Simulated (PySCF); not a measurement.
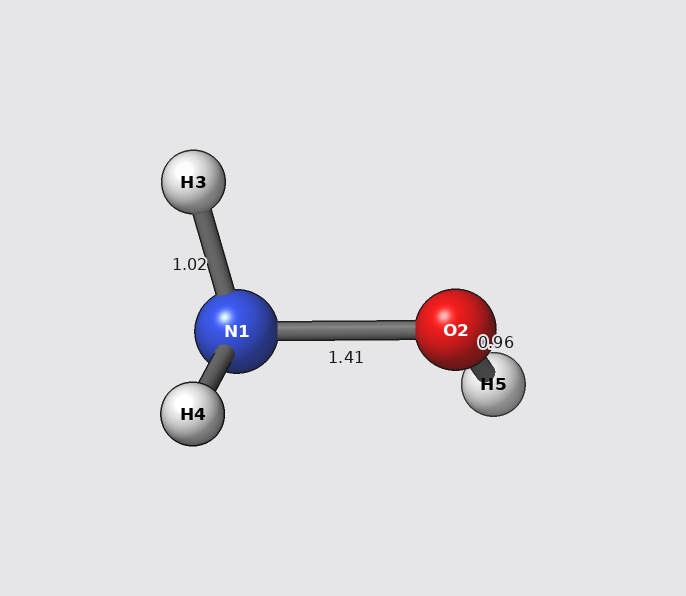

Bond lengths are marked in Å; every bond is drawn as one stick. The computed structure is the end point of a PBE0-D3(BJ)/def2-SVP optimisation. No frequency run is at hand to confirm it as a minimum.

Which of the marked bonds are single, double, triple or aromatic?

Answer. N1–O2 single; N1–H3 single; O2–H5 single.

Give the structure as SMILES.

Answer. NO

The PBE0-D3(BJ)/def2-SVP geometry optimisation behind this (5 atoms in its input) took 9.2 s of wall time on one thread (processor not recorded).
